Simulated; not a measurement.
# BBrH6NP: vertical energies of changing the electron count from a Python script

What does it cost to change the electron count of BBrH6NP? The task is vertical energies of changing the electron count, for BBrH6NP.

Computed with an electronic-structure code through its Python package. Level of theory: PBE/def2-SVP.

## 1. The structure

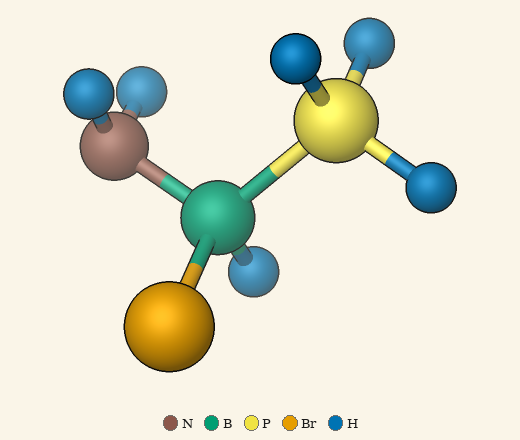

The structure that the script starts from, seen from a chosen angle (nitrogen brown, boron teal, phosphorus yellow, bromine amber, hydrogen blue).

bbrh6np.xyz, read by the script:

```xyz
10

N    -1.47650    0.59050    0.39810
B    -0.58860   -0.36630   -0.41020
P     1.24650   -0.01780   -0.06660
Br   -1.01250   -2.26660    0.09210
H    -1.25100    1.56660    0.10020
H    -1.21330    0.50740    1.40630
H    -0.80270   -0.21900   -1.57330
H     1.51690   -0.22770    1.29890
H     1.54080    1.31680   -0.40390
H     2.04050   -0.88400   -0.84160
```

## 2. Script

Input file ip_bbrh6np.py:

```python
"""Vertical ionisation energy of BBrH6NP."""

import dft as az


def energy_of(molecule, charge=0, unpaired=0):
    calc = (
        molecule.calculation()
        .basis(gaussian="def2-SVP")
        .functional("PBE")
    )
    if charge:
        calc = calc.charge(charge)
    if unpaired:
        calc = calc.spin("collinear", total=unpaired)
    report = calc.run(threads=1).report
    if report["published_state_doubts"]:
        print("  doubts:", report["published_state_doubts"])
    return report["free_energy_ev"]

bbrh6np = az.Crystal.molecule_from_extxyz("bbrh6np.xyz")

# delta-SCF style differences, no relaxation
parent = energy_of(bbrh6np, 0, 0)
cation = energy_of(bbrh6np, 1, 1)
print(f"E(N)   = {parent:.5f} eV")
print(f"E(N-1) = {cation:.5f} eV  (1 unpaired)")
print(f"vertical ionisation energy {cation - parent:.3f} eV")
```

## 3. Launch

Command:

```bash
python ip_bbrh6np.py
```

The log of the run:

```text
E(N)   = -81568.76829 eV
E(N-1) = -81560.62457 eV  (1 unpaired)
vertical ionisation energy 8.144 eV
```

Wall time 12 s (1 thread of Arm Neoverse V2, shared host); peak memory 0.24 GiB.

## 4. The runs side by side

One row for each of the 2 runs:

```csv
run,system,unpaired or total moment,energy (eV),<S²>,SCF cycles,CPU time (s)
1,BBrH6NP,not set,-81568.7683,0.00,18,2.4
2,"BBrH6NP, charge +1",1,-81560.6246,0.75,48,9.4
```

Totals carry meaning only in balanced differences at one level of theory.

## 5. Results

| quantity | value |
| --- | --- |
| vertical ionisation energy | 8.144 eV |
| runs compared | 2 |

What this shows: The ionisation energy is a difference of two total energies at the neutral geometry. At this unrelaxed geometry removing an electron costs 8.14 eV. The geometry is a force-field or estimated start, not a minimum of this method, and the basis set is short of its limit. All parts are taken at fixed geometry, without zero-point energy. At an unrelaxed start these energies can be a whole eV from those at the minimum, and a small affinity can change sign.
